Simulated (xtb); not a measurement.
C3H6SSi: frequency calculation (part 2 of 2)

The same run, continued: C3H6SSi; GFN1-xTB (xtb 6.7.1). The geometry was optimised with GFN1-xTB.

**The program's output, continued**
```
 ---------------------------------------------------------------------------
     1   6 C    3.997 --     7 H    0.987     6 H    0.986     2 C    0.985
                             8 H    0.981
     2   6 C    3.933 --     3 Si   1.021     1 C    0.985     4 C    0.905
                             9 H    0.901
     3  14 Si   4.222 --     4 C    1.086     2 C    1.021    11 H    0.918
                            10 H    0.917     5 S    0.179
     4   6 C    3.871 --     5 S    1.807     3 Si   1.086     2 C    0.905
     5  16 S    2.136 --     4 C    1.807     3 Si   0.179
     6   1 H    1.005 --     1 C    0.986
     7   1 H    1.007 --     1 C    0.987
     8   1 H    1.015 --     1 C    0.981
     9   1 H    1.004 --     2 C    0.901
    10   1 H    0.996 --     3 Si   0.917
    11   1 H    0.997 --     3 Si   0.918
 ---------------------------------------------------------------------------

Topologies differ in total number of bonds
Writing topology from bond orders to xtbtopo.mol

 dipole moment from electron density (au)
     X       Y       Z
   0.7403  -0.1819   0.6761  total (Debye):    2.590

           -------------------------------------------------
          |               Frequency Printout                |
           -------------------------------------------------
 projected vibrational frequencies (cm⁻¹)
eigval :       -0.00    -0.00     0.00     0.00     0.00     0.00
Molecule has no symmetry elements
It seems to be the C1 point group
eigval :       95.78   140.68   182.69   205.01   380.29   457.71
eigval :      512.02   551.66   552.34   615.19   736.18   825.61
eigval :      872.10   961.04  1056.75  1123.31  1230.27  1281.07
eigval :     1383.17  1471.01  1477.33  2236.59  2241.80  2902.80
eigval :     3018.88  3059.02  3077.71
 reduced masses (amu)
   1: 17.38   2: 20.86   3: 21.90   4: 22.42   5: 21.77   6: 24.04   7:  8.74   8:  8.34
   9: 14.03  10: 11.01  11: 11.21  12:  6.52  13:  8.10  14:  8.33  15: 13.03  16: 17.08
  17: 11.65  18:  3.14  19:  2.93  20:  2.41  21:  5.12  22:  8.62  23:  6.65  24: 14.47
  25:  3.08  26:  1.53  27:  1.54  28:  1.63  29:  2.16  30:  1.79  31:  1.34  32:  1.91
  33:  2.00
 IR intensities (km·mol⁻¹)
   1:  0.06   2:  0.04   3:  0.95   4:  0.34   5:  0.22   6:  0.72   7:  3.22   8:  2.60
   9:  0.81  10:  2.05  11: 27.97  12:140.56  13:  7.15  14: 73.38  15: 97.74  16:143.73
  17:109.55  18:334.30  19: 87.13  20:  6.79  21:  1.64  22: 17.58  23: 12.29  24: 10.37
  25:  8.04  26:  9.82  27: 10.02  28:145.49  29:355.12  30:  9.35  31: 21.90  32: 14.52
  33: 17.32
 Raman intensities (Ä⁴*amu⁻¹)
   1:  0.00   2:  0.00   3:  0.00   4:  0.00   5:  0.00   6:  0.00   7:  0.00   8:  0.00
   9:  0.00  10:  0.00  11:  0.00  12:  0.00  13:  0.00  14:  0.00  15:  0.00  16:  0.00
  17:  0.00  18:  0.00  19:  0.00  20:  0.00  21:  0.00  22:  0.00  23:  0.00  24:  0.00
  25:  0.00  26:  0.00  27:  0.00  28:  0.00  29:  0.00  30:  0.00  31:  0.00  32:  0.00
  33:  0.00
 output can be read by thermo (or use thermo option).
 writing <g98.out> molden fake output.
 recommended (thermochemical) frequency scaling factor: 1.0
           -------------------------------------------------
          |             Thermodynamic Functions             |
           -------------------------------------------------

c1  symmetry found (for desy threshold:  0.10E-01) used in thermo

          ...................................................
          :                      SETUP                      :
          :.................................................:
          :  # frequencies                          27      :
          :  # imaginary freq.                       0      :
          :  linear?                             false      :
          :  only rotor calc.                    false      :
          :  symmetry                               c1      :
          :  rotational number                       1      :
          :  scaling factor                  1.0000000      :
          :  rotor cutoff                   50.0000000 cm⁻¹ :
          :  imag. cutoff                  -20.0000000 cm⁻¹ :
          :.................................................:

    mode    ω/cm⁻¹     T·S(HO)/kcal·mol⁻¹    T·S(FR)/kcal·mol⁻¹   T·S(vib)
   ------------------------------------------------------------------------
       1     95.78    -1.05496 ( 93.09%)    -0.86373 (  6.91%)    -1.04174
       2    140.68    -0.83319 ( 98.43%)    -0.74992 (  1.57%)    -0.83189
       3    182.69    -0.68596 ( 99.44%)    -0.67256 (  0.56%)    -0.68589
       4    205.01    -0.62244 ( 99.65%)    -0.63843 (  0.35%)    -0.62249
   ------------------------------------------------------------------------

   temp. (K)  partition function   enthalpy   heat capacity  entropy
                                   cal/mol     cal/K/mol   cal/K/mol   J/K/mol
 298.15  VIB   29.0                 2664.214     18.364     15.580
         ROT  0.209E+06              888.752      2.981     27.323
         INT  0.606E+07             3552.966     21.345     42.902
         TR   0.100E+28             1481.254      4.968     39.766
         TOT                        5034.2203    26.3131    82.6680   345.8830

       T/K    H(0)-H(T)+PV         H(T)/Eh          T*S/Eh         G(T)/Eh
   ------------------------------------------------------------------------
    298.15    0.802254E-02    0.824002E-01    0.392782E-01    0.431220E-01
   ------------------------------------------------------------------------

         :::::::::::::::::::::::::::::::::::::::::::::::::::::
         ::                  THERMODYNAMIC                  ::
         :::::::::::::::::::::::::::::::::::::::::::::::::::::
         :: total free energy         -14.979492810786 Eh   ::
         ::.................................................::
         :: total energy              -15.022614796046 Eh   ::
         :: zero point energy           0.074377685173 Eh   ::
         :: G(RRHO) w/o ZPVE           -0.031255699913 Eh   ::
         :: G(RRHO) contrib.            0.043121985260 Eh   ::
         :::::::::::::::::::::::::::::::::::::::::::::::::::::

           -------------------------------------------------
          | TOTAL ENERGY              -15.022614796046 Eh   |
          | TOTAL ENTHALPY            -14.940214570096 Eh   |
          | TOTAL FREE ENERGY         -14.979492810786 Eh   |
          | GRADIENT NORM               0.000066668137 Eh/α |
          | HOMO-LUMO GAP               1.368005362016 eV   |
           -------------------------------------------------

------------------------------------------------------------------------
------------------------------------------------------------------------
 total:
 *  cpu-time:     0 d,  0 h,  0 min,  0.797 sec
 * ratio c/w:     1.000 speedup
 SCF:
 *  cpu-time:     0 d,  0 h,  0 min,  0.013 sec
 * ratio c/w:     1.000 speedup
 analytical hessian:
 *  cpu-time:     0 d,  0 h,  0 min,  0.772 sec
 * ratio c/w:     1.000 speedup
```

**File vibspectrum**
```
$vibrational spectrum
#  mode     symmetry     wave number   IR intensity    selection rules
#                         cm**(-1)      (km*mol⁻¹)        IR
     1                      -0.00         0.00000          -
     2                      -0.00         0.00000          -
     3                       0.00         0.00000          -
     4                       0.00         0.00000          -
     5                       0.00         0.00000          -
     6                       0.00         0.00000          -
     7        a             95.78         3.21843         YES
     8        a            140.68         2.59849         YES
     9        a            182.69         0.80713         YES
    10        a            205.01         2.04503         YES
    11        a            380.29        27.96755         YES
    12        a            457.71       140.55796         YES
    13        a            512.02         7.14967         YES
    14        a            551.66        73.37661         YES
    15        a            552.34        97.73884         YES
    16        a            615.19       143.72601         YES
    17        a            736.18       109.54953         YES
    18        a            825.61       334.29716         YES
    19        a            872.10        87.12975         YES
    20        a            961.04         6.78693         YES
    21        a           1056.75         1.63623         YES
    22        a           1123.31        17.57520         YES
    23        a           1230.27        12.28563         YES
    24        a           1281.07        10.37208         YES
    25        a           1383.17         8.04258         YES
    26        a           1471.01         9.82006         YES
    27        a           1477.33        10.02037         YES
    28        a           2236.59       145.49376         YES
    29        a           2241.80       355.11782         YES
    30        a           2902.80         9.35399         YES
    31        a           3018.88        21.89949         YES
    32        a           3059.02        14.51863         YES
    33        a           3077.71        17.32081         YES
$end
```

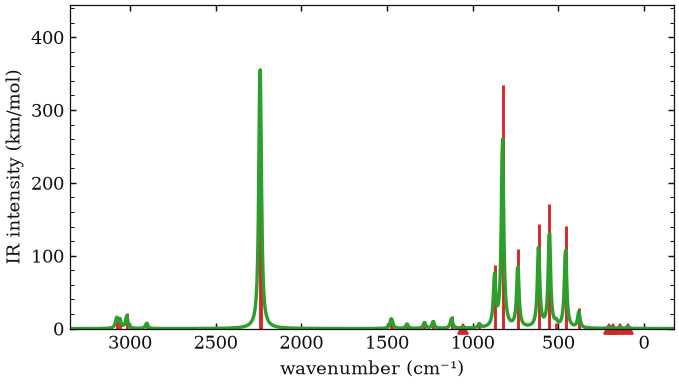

*Harmonic infrared spectrum, unscaled: sticks (degenerate modes added up, dark ones marked on the axis) with a Lorentzian envelope of 16 cm⁻¹ full width, scaled to the tallest stick.*

27 modes from 96 to 3078 cm⁻¹, none imaginary. The strongest line is at 2242 cm⁻¹ (355 km/mol).

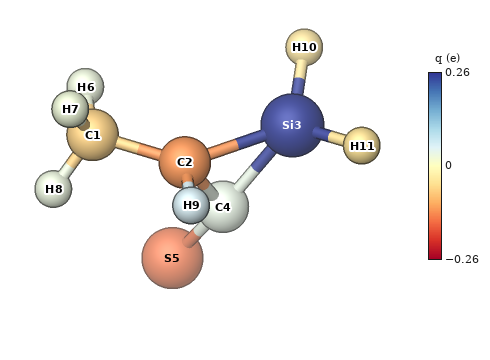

*Mulliken charges, as the colour of each atom (ball-and-stick view, seen at a tilt; atoms are numbered from 1 in the order of the input).*

By element: C −0.12 to +0.04, Si +0.25, S −0.15 and H −0.05 to +0.06 e.

The run was set up as follows.

**Input (input.xyz)**
```
11
start
C     -1.249253     0.227000     0.832839
C     -0.036066    -0.442751     0.188396
Si     1.736430     0.004740    -0.291262
C      0.219996    -0.072011    -1.320239
S     -0.865436     0.428649    -2.417029
H     -1.122612     1.309764     0.864979
H     -1.392678    -0.140185     1.849057
H     -2.146062     0.006322     0.248343
H     -0.146083    -1.535282     0.274482
H      2.315139     1.295454     0.005633
H      2.686623    -1.081709    -0.235200
```

**File xcontrol**
```
$symmetry
   desy=0.01
$end
```

Launched with:
```bash
xtb input.xyz --gfn 1 --chrg 0 --hess -I xcontrol -P 1 > input.out 2> xtb.err
```

**Summary**

| quantity | value |
| --- | --- |
| outcome | converged |
| electrons treated | 28 |
| total energy | −15.022615 hartree |
| dispersion energy | −0.004522 hartree |
| basis functions | 44 |
| HOMO | −9.98 eV |
| LUMO | −8.61 eV |
| zero-point energy | 0.074378 hartree |
| dipole moment | 2.59 D |
| wavenumbers, lowest and highest | 96 and 3078 cm⁻¹ |
| hardware | 1 thread of Intel Xeon @ 2.70GHz, 189 GiB of memory available, shared host |
| wall time | 0.83 s |
| peak memory | 0.073 GiB |

Settings noted for this run: method = gfn1-xtb; task = frequencies; x = {"symmetry_threshold": 0.01}; geo = {"prev": "A"}.
